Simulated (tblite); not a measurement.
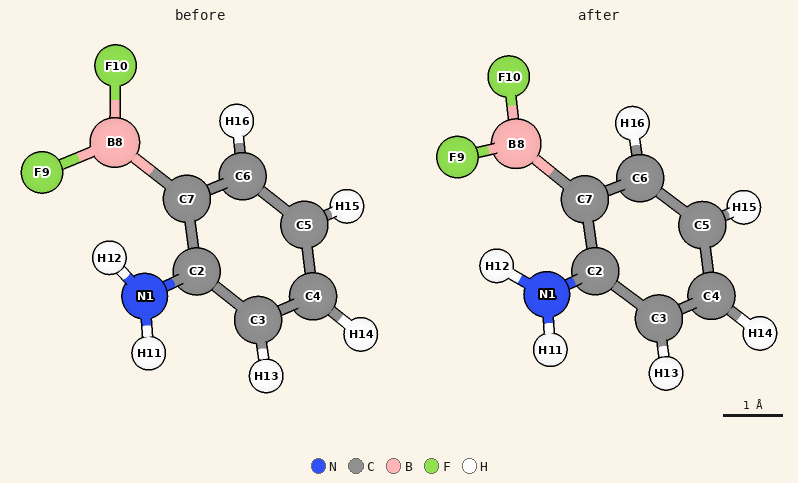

The structure of C6H6BF2N before (left) and after (right) a relaxation, at one scale.

The picture is a ball-and-stick view, seen at a tilt.

The calculation used GFN2-xTB geometry optimisation, gas phase in tblite. 

**Describe what moved and what it gained.**

F9 moves most after the best rigid fit: 0.51 Å. Largest moves by element: F 0.51 Å, H 0.46 Å, N 0.07 Å, C 0.05 Å, B 0.05 Å. Among the contacts that change: B8–F9 1.449 → 1.333 Å, B8–F10 1.438 → 1.325 Å, N1–C2 1.448 → 1.360 Å, C7–B8 1.591 → 1.538 Å. Among the angles between lasting bonds that change: F9–B8–F10 118.4° → 112.5°, C7–B8–F9 120.8° → 125.1°, C7–B8–F10 119.3° → 122.4°. After 56 geometry steps the energy has fallen by 0.884 eV. Cost: 0.29 s on 1 thread of Arm Neoverse V2 (shared host).
